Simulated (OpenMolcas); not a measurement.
**GeSiH4F2 (SMILES F[SiH](F)[GeH3]): a chain of runs**

We compute a single-point energy (HF/ANO-RCC-MB), then a single-point energy (CASSCF(2,2)/ANO-RCC-VDZP), then the energy along one coordinate (CASPT2(2,2)/ANO-RCC-VDZP), then the energy along one coordinate (SC-NEVPT2(2,2)/ANO-RCC-VDZP), then the energy along one coordinate (MC-PDFT[tPBE](2,2)/ANO-RCC-VDZP) of GeSiH4F2. 

The calculation is run with OpenMolcas 26.06.

## Step 1: The system as given

The species is GeSiH4F2 (8 atoms), meant as a singlet with charge 0. SMILES: `F[SiH](F)[GeH3]`. The coordinates come from a PBE0-D4/def2-TZVP relaxation.

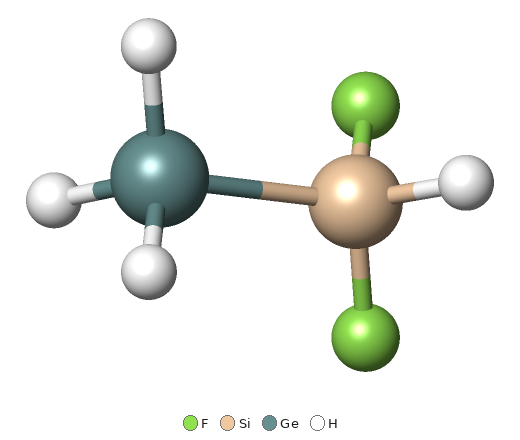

The structure, seen from a chosen angle (fluorine green, silicon light orange, germanium teal, hydrogen white).

## Step 2: The energy at HF/ANO-RCC-MB (DKH2) (run 1)

geom.xyz reads:

```xyz
8

F      1.301800    -1.418600     1.197400
Si     1.139900    -0.126600     0.280900
F      1.983100    -0.386400    -1.044700
Ge    -1.151500     0.164400    -0.281300
H      1.776500     1.004200     0.994900
H     -1.970000     0.389600     0.998800
H     -1.682300    -1.076600    -1.011200
H     -1.305500     1.392900    -1.190400
```

step1.input reads:

```
&GATEWAY
 Coord=geom.xyz
 Basis=ANO-RCC-MB
 Group=NoSym

&SEWARD

&SCF
 PrOrbitals=0

&LOCALISATION
 Occupied
 Freeze
 Pipek-Mezey

&LOCALISATION
 FileOrb=$Project.LocOrb
 Virtual
 Pipek-Mezey
```

On the command line:

```sh
export MOLCAS_MEM=1860
pymolcas step1.input > step1.log
```

Log (excerpt; [...] marks lines left out):

```text
--- Start Module: gateway ---
[...]
--- Stop Module: gateway /rc=_RC_ALL_IS_WELL_ ---
[...]
      Basis functions           41
[...]
       Convergence after   8 Iterations
[...]
::    Total SCF energy                              -2587.8230221788
[...]
      Total spin, S                                     0.0000000000
[...]
      Total electronic charge=   68.000000
      Total            charge=   -0.000000
[...]
      Dipole Moment (debye):
      Origin of the operator (angstrom)=    0.0415   -0.1665   -0.0712
                   X= -1.4910E+00               Y=  1.7517E+00               Z=  3.5369E-01           Total=  2.3274E+00
      Quadrupole Moment (debye*angstrom):
[...]
--- Start Module: localisation ---
[...]
--- Stop Module: localisation /rc=_RC_ALL_IS_WELL_ ---
--- Start Module: localisation ---
[...]
--- Stop Module: localisation /rc=_RC_ALL_IS_WELL_ ---
[...]
```

Run time: 6.6 s. Hardware: 1 thread of AMD EPYC 7R43 (Zen 3), shared host; peak memory 0.41 GiB.

## Step 3: A single-point energy at CASSCF(2,2)/ANO-RCC-VDZP (DKH2, RICD fitting) (run 2)

geom.xyz is that of step 2.

step2.inp reads:

```
* F2GeH4Si CASSCF

&GATEWAY
 COORD=geom.xyz
 BASIS=ANO-RCC-MB
 GROUP=NoSym

&SEWARD

&RASSCF
 FILEORB=$CurrDir/step1.LocOrb
 ALTER=2
 1 31 34
 1 35 41
 SPIN=1
 NACTEL=2 0 0
 INACTIVE=33
 RAS2=2
 ORBLISTING=Nothing
>>> COPY $Project.RunFile RUNFIL1
>>> COPY $Project.RasOrb INPORB

&GATEWAY
 COORD=geom.xyz
 BASIS=ANO-RCC-VDZP
 GROUP=NoSym
 RICD

&SEWARD
>>> COPY $Project.RunFile RUNFIL2

&EXPBAS

&RASSCF
 FILEORB=$Project.ExpOrb
 SPIN=1
 NACTEL=2 0 0
 INACTIVE=33
 RAS2=2
 ORBLISTING=Nothing
 ORBAPPEAR=Compact
```

On the command line:

```sh
export MOLCAS_MEM=1860
pymolcas step2.inp > step2.log
```

Log (excerpt; [...] marks lines left out):

```text
--- Start Module: gateway ---
[...]
      Basis functions           41
[...]
      Number of active orbitals                  2
[...]
      Spin quantum number                      0.0
[...]
      Active orbitals                            2
[...]
      Number of CSFs                             3
[...]
      Number of root(s) required                 1
[...]
      Convergence after  9 iterations
[...]
      printout of CI-coefficients larger than  0.05 for root  1
      energy=   -2587.836560
      conf/sym  11     Coeff  Weight
             1  20   0.99416 0.98836
             3  02  -0.10789 0.01164
      Natural orbitals and occupation numbers for root  1
      sym 1:   1.976719   0.023281
      ************************************************************************************************************************
      *                                                    Final results                                                     *
[...]
::    RASSCF root number  1 Total energy:  -2587.83656026
[...]
      Basis functions           93
[...]
      Convergence after 13 iterations
[...]
::    RASSCF root number  1 Total energy:  -2588.15612701
[...]
      Total electronic charge=   68.000000
      Total            charge=   -0.000000
[...]
```

Wall time 17 s (1 thread of AMD EPYC 7R43 (Zen 3), shared host); peak memory 0.41 GiB.

## Step 4: The energy along one coordinate at CASPT2(2,2)/ANO-RCC-VDZP (DKH2, RICD fitting, ipea shift 0.25 Eh, pt2 variant SS) (run 3)

step3.inp reads:

```
>>> COPY $CurrDir/step2.RasOrb $Project.RasOrb
>>> ForEach K in (1, 2, 3, 4, 5, 6, 7, 8, 9)

&GATEWAY
 Coord = $CurrDir/point$K.xyz
 Basis = ANO-RCC-VDZP
 Group = NoSym
 RICD

&SEWARD

&RASSCF
 FileOrb = $Project.RasOrb
 Spin = 1
 Nactel = 2 0 0
 Inactive = 33
 Ras2 = 2
 OrbListing = Nothing
 OrbAppear = Compact

&CASPT2
 Imaginary = 0.2
 Frozen = 16
>>> EndDo
```

On the command line:

```sh
export MOLCAS_MEM=1860
pymolcas step3.inp > step3.log
```

Log:

```text
--- Start Module: gateway ---

                                              &GATEWAY

                       available to each process: 1.9 GB of memory, 1 thread

++    Symmetry information:
      ---------------------

                    Character Table for C1

                             E
                    a        1  x, y, xy, Rz, z, xz, Ry, yz, Rx, I
--

++    Basis set information:
      ----------------------

      Basis set label: F.ANO-RCC...3S2P1D.

      Electronic valence basis set:
      ------------------
      Associated Effective Charge   9.000000 au
      Associated Actual Charge      9.000000 au
      Nuclear Model: Point charge

      Shell  nPrim  nBasis  Cartesian Spherical Contaminant
         s      14       3        X
         p       9       2        X
         d       4       1                 X

      Basis set label: SI.ANO-RCC...4S3P1D.

      Electronic valence basis set:
      ------------------
      Associated Effective Charge  14.000000 au
      Associated Actual Charge     14.000000 au
      Nuclear Model: Point charge

      Shell  nPrim  nBasis  Cartesian Spherical Contaminant
         s      17       4        X
         p      12       3        X
         d       5       1                 X

      Basis set label: F.ANO-RCC...3S2P1D.

      Electronic valence basis set:
      ------------------
      Associated Effective Charge   9.000000 au
      Associated Actual Charge      9.000000 au
      Nuclear Model: Point charge

      Shell  nPrim  nBasis  Cartesian Spherical Contaminant
         s      14       3        X
         p       9       2        X
         d       4       1                 X

      Basis set label: GE.ANO-RCC...5S4P2D.

      Electronic valence basis set:
      ------------------
      Associated Effective Charge  32.000000 au
      Associated Actual Charge     32.000000 au
      Nuclear Model: Point charge

      Shell  nPrim  nBasis  Cartesian Spherical Contaminant
         s      20       5        X
         p      17       4        X
         d      11       2                 X

      Basis set label: H.ANO-RCC...2S1P.

      Electronic valence basis set:
      ------------------
      Associated Effective Charge   1.000000 au
      Associated Actual Charge      1.000000 au
      Nuclear Model: Point charge

      Shell  nPrim  nBasis  Cartesian Spherical Contaminant
         s       8       2        X
         p       4       1        X
--

++    Molecular structure info:
      -------------------------

                    ************************************************
                    **** Cartesian Coordinates / bohr, angstrom ****
                    ************************************************

     Center  Label                x              y              z                     x              y              z
        1      F1               2.580364      -2.467043       2.397705              1.365470      -1.305503       1.268811
        2      SI2              2.274418      -0.025517       0.665771              1.203570      -0.013503       0.352311
        3      F3               3.867835      -0.516468      -1.839250              2.046770      -0.273303      -0.973289
[... 4 lines of this table left out ...]
        8      H8              -2.346719       2.845922      -2.114583             -1.241830       1.505997      -1.118989

                    ***************************************
                    *    InterNuclear Distances / bohr    *
                    ***************************************

               1 F1            2 SI2           3 F3            4 GE4           5 H5            6 H6
    1 F1       0.000000
    2 SI2      3.009028        0.000000
    3 F3       4.838813        3.009176        0.000000
    4 GE4      6.184668        4.492330        6.184885        0.000000
    5 H5       4.463396        2.519005        4.463447        6.030566        0.000000
    6 H6       7.074168        6.109786        8.536265        2.902630        7.025211        0.000000
    7 H7       7.045342        6.134144        7.048617        2.899719        8.267802        4.732854
    8 H8       8.536070        6.109863        7.071220        2.902678        7.027811        4.720825

               7 H7            8 H8
    7 H7       0.000000
    8 H8       4.732819        0.000000

                    *******************************************
                    *    InterNuclear Distances / angstrom    *
                    *******************************************

               1 F1            2 SI2           3 F3            4 GE4           5 H5            6 H6
    1 F1       0.000000
    2 SI2      1.592309        0.000000
    3 F3       2.560590        1.592387        0.000000
    4 GE4      3.272785        2.377239        3.272900        0.000000
    5 H5       2.361927        1.333000        2.361954        3.191238        0.000000
    6 H6       3.743488        3.233160        4.517197        1.536006        3.717582        0.000000
    7 H7       3.728234        3.246049        3.729967        1.534465        4.375132        2.504519
    8 H8       4.517094        3.233200        3.741928        1.536031        3.718957        2.498153

               7 H7            8 H8
    7 H7       0.000000
    8 H8       2.504500        0.000000

[... 153 lines left out ...]
      Convergence after 12 iterations
[... 12 lines left out ...]
      conf/sym  11     Coeff  Weight
[... 14 lines left out ...]
      RASSCF energy for state  1                  -2588.14529670
[... 42 lines left out ...]
      Dipole Moment (debye):
[... 123 lines left out ...]
      Imaginary shift                            0.20
[... 51 lines left out ...]
      Total energy:           -2588.8981866971
[... 310 lines left out ...]
                                         RASSCF iterations: Energy and convergence statistics
[... 22 lines left out ...]
      energy=   -2588.156126
[... 11 lines left out ...]
++    Final optimization conditions:
[... 17 lines left out ...]
      Von Neumann Entropy (Root   1) =  0.07430
[... 110 lines left out ...]
 ###    WARNING: User changed nr of frozen orbitals.                         ###
[... 88 lines left out ...]
      Reference energy:       -2588.1561258716
[... 244 lines left out ...]
      Nuclear repulsion energy =  354.69569253
[... 90 lines left out ...]
      printout of CI-coefficients larger than  0.05 for root  1
[... 9 lines left out ...]
      *                                                    Final results                                                     *
[... 19 lines left out ...]
::    RASSCF root number  1 Total energy:  -2588.15112010
[... 99 lines left out ...]
      Spin density orbitals for root   1 are written to the SPDORB.1 file
[... 98 lines left out ...]
  FINAL CASPT2 RESULT:
[... 28 lines left out ...]
::    CASPT2 Root  1     Total energy:  -2588.90244581
[... 304 lines left out ...]
      Note: transformation to natural orbitals
[... 8 lines left out ...]
      Natural orbitals and occupation numbers for root  1
[... 20 lines left out ...]
      Final state energy(ies):
[... 101 lines left out ...]
      Natural orbitals for root   1 are written to the RASORB.1 file
[... 72 lines left out ...]
 Compute H0 matrices for state    1
[... 33 lines left out ...]
      Reference weight:           0.84084
[... 315 lines left out ...]
      Convergence after 10 iterations
[... 12 lines left out ...]
      conf/sym  11     Coeff  Weight
[... 14 lines left out ...]
      RASSCF energy for state  1                  -2588.09602493
[... 42 lines left out ...]
      Dipole Moment (debye):
[... 123 lines left out ...]
      Imaginary shift                            0.20
[... 49 lines left out ...]
      Total energy:           -2588.8457574997
[... 306 lines left out ...]
                                         RASSCF iterations: Energy and convergence statistics
[... 22 lines left out ...]
      energy=   -2588.059979
[... 11 lines left out ...]
++    Final optimization conditions:
[... 17 lines left out ...]
      Von Neumann Entropy (Root   1) =  0.46667
[... 110 lines left out ...]
 ###    WARNING: User changed nr of frozen orbitals.                         ###
[... 87 lines left out ...]
      Reference energy:       -2588.0599789624
[... 241 lines left out ...]
      Nuclear repulsion energy =  350.21810285
[... 90 lines left out ...]
      printout of CI-coefficients larger than  0.05 for root  1
[... 9 lines left out ...]
      *                                                    Final results                                                     *
[... 19 lines left out ...]
::    RASSCF root number  1 Total energy:  -2588.03329274
[... 98 lines left out ...]
      Spin density orbitals for root   1 are written to the SPDORB.1 file
[... 96 lines left out ...]
  FINAL CASPT2 RESULT:
[... 26 lines left out ...]
::    CASPT2 Root  1     Total energy:  -2588.78062739
[... 304 lines left out ...]
      Note: transformation to natural orbitals
[... 8 lines left out ...]
      Natural orbitals and occupation numbers for root  1
[... 20 lines left out ...]
      Final state energy(ies):
[... 100 lines left out ...]
      Natural orbitals for root   1 are written to the RASORB.1 file
[... 72 lines left out ...]
 Compute H0 matrices for state    1
[... 32 lines left out ...]
      Reference weight:           0.84051
[... 314 lines left out ...]
      Convergence after  9 iterations
[... 12 lines left out ...]
      conf/sym  11     Coeff  Weight
[... 14 lines left out ...]
      RASSCF energy for state  1                  -2588.01537767
[... 42 lines left out ...]
      Dipole Moment (debye):
[... 47 lines left out ...]
      NBO located      1.009 non-bonded electrons on atom GE4
      NBO located      1.003 non-bonded electrons on atom GE4
      NBO located      1.003 non-bonded electrons on atom GE4
      NBO located      1.001 non-bonded electrons on atom GE4
      NBO located      0.998 non-bonded electrons on atom GE4
      NBO located      0.998 non-bonded electrons on atom GE4
      NBO located      0.998 non-bonded electrons on atom GE4
      NBO located      1.000 non-bonded electrons on atom GE4
      NBO located      1.000 non-bonded electrons on atom GE4
      NBO located      1.000 non-bonded electrons on atom GE4
      NBO located      1.000 non-bonded electrons on atom GE4
      NBO located      1.000 non-bonded electrons on atom GE4
      NBO located      1.000 non-bonded electrons on atom GE4
      NBO located      1.000 non-bonded electrons on atom GE4
      The remaining   11.650 electrons are to be considered as diffuse
--

--

      Average orbitals are written to the RASORB file
      Natural orbitals for root   1 are written to the RASORB.1 file
      Spin density orbitals for root   1 are written to the SPDORB.1 file

--- Stop Module: rasscf /rc=_RC_ALL_IS_WELL_ ---
--- Module rasscf spent 3 seconds ---

--- Start Module: caspt2 ---

                                              &CASPT2

                       available to each process: 1.9 GB of memory, 1 thread

 ###############################################################################
 ###    WARNING: User changed nr of frozen orbitals.                         ###
 ###############################################################################

++    Wave function specifications:
      -----------------------------

      Number of closed shell electrons          34
      Number of electrons in active shells       2
      Max number of holes in RAS1 space          0
      Max number of electrons in RAS3 space      0
      Number of inactive orbitals               17
      Number of active orbitals                  2
      Number of secondary orbitals              58
      Spin quantum number                      0.0
      State symmetry                             1
      Number of CSFs                             3
      Number of CASSCF root(s) available         1
      CASPT2 state passed to geometry opt.       1
      A file JOBMIX will be created
      This is a CASSCF or RASSCF reference function
--

++    Orbital specifications:
      -----------------------

      Symmetry species                           1
                                                 a
      Frozen orbitals                           16
      Inactive orbitals                         17
      Active orbitals                            2
      Secondary orbitals                        58
      Deleted orbitals                           0
      Number of basis functions                 93
--

++    CASPT2 specifications:
      ----------------------

      Type of calculation                        SS-CASPT2
      Fock operator                              state-specific
      IPEA shift                                 0.25
      Real shift                                 0.00
      Imaginary shift                            0.20
      The input orbitals will be transformed to quasi-canonical
--

--------------------------------------------------------------------------------
 Estimated memory requirements:
  POLY3 :                   250070
  RHS:                      797282
  SIGMA :                   773566
  PRPCTL:                        0
 Available workspace:    232485612

++ CASPT2 computation for group   1

********************************************************************************
 Multi-State initialization phase begins for group   1
--------------------------------------------------------------------------------
********************************************************************************
 Compute H0 matrices for state    1
--------------------------------------------------------------------------------
--------------------------------------------------------------------------------
 H0 matrices have been computed.

********************************************************************************
  CASPT2 EQUATION SOLUTION
--------------------------------------------------------------------------------

  Total nr of CASPT2 parameters:
   Before reduction:      650360
   After  reduction:      640449

 Variance of |WF0>:       3.9741945587

 The contributions to the second order correlation energy in atomic units.
-----------------------------------------------------------------------------------------------------------------------------
  IT.      VJTU        VJTI        ATVX        AIVX        VJAI        BVAT        BJAT        BJAI        TOTAL       RNORM
-----------------------------------------------------------------------------------------------------------------------------
   1     0.000000   -0.000015   -0.000000   -0.002636   -0.013569   -0.000063   -0.019044   -0.706690   -0.742017    0.001147
   2     0.000000   -0.000015   -0.000000   -0.002674   -0.013576   -0.000063   -0.019052   -0.706707   -0.742088    0.000154
   3     0.000000   -0.000015   -0.000000   -0.002675   -0.013575   -0.000063   -0.019050   -0.706704   -0.742082    0.000013
   4     0.000000   -0.000015   -0.000000   -0.002675   -0.013575   -0.000063   -0.019050   -0.706703   -0.742081    0.000001
-----------------------------------------------------------------------------------------------------------------------------

  FINAL CASPT2 RESULT:

      Reference energy:       -2588.0153776659
      E2 (Non-variational):      -0.7420814889
      Shift correction:          -0.0026884728
      E2 (Variational):          -0.7447699617
      Total energy:           -2588.7601476277
      Residual norm:              0.0000002004
      Reference weight:           0.84091

      Contributions to the CASPT2 correlation energy
      Active & Virtual Only:         -0.0000633386
      One Inactive Excited:          -0.0217253798
      Two Inactive Excited:          -0.7202927705

++ Denominators, etc.
--------------------------------------------------------------------------------------------------------------
 Report on small energy denominators, large coefficients, and large energy contributions.
CASE  SYMM ACTIVE-MIX  NON-ACTIVE INDICES          DENOMINATOR     RHS VALUE       COEFFICIENT     CONTRIBUTION
BJAIP    1  Se1.046 In1.031 Se1.046 In1.031         1.81163181      0.06275501     -0.03431859     -0.00215366
BJAIP    1  Se1.040 In1.033 Se1.040 In1.033         1.33668963      0.03697977     -0.02713322     -0.00100338
--

   (Skipping property calculation,
    use PROP keyword to activate)
--

  Total CASPT2 energies:
::    CASPT2 Root  1     Total energy:  -2588.76014763

  A NEW JOBIPH FILE NAMED 'JOBMIX' IS PREPARED.
********************************************************************************
--- Stop Module: caspt2 /rc=_RC_ALL_IS_WELL_ ---
--- Module caspt2 spent 1 second ---

>>> END FOREACH

.##################.
.# Happy landing! #.
.##################.

    Timing: Wall=105.47 User=92.57 System=11.87
```

It took 1.8 min on 1 thread of AMD EPYC 7R43 (Zen 3), shared host; peak memory 0.25 GiB.

The scan, from its lowest point:

```csv
H5–Si2 (Å),energy (kJ/mol)
1.333,26.1
1.481,0.0
1.629,14.9
1.851,72.0
2.148,163.7
2.518,261.0
2.962,334.7
3.555,375.8
4.443,388.5
```

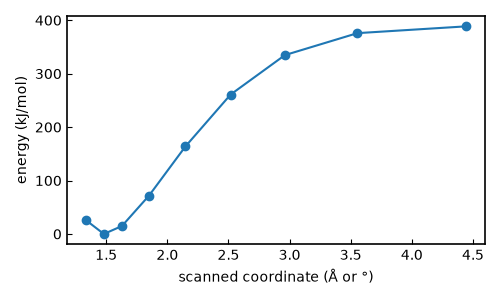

Energy along the scan.

[end of part 1 of 3]
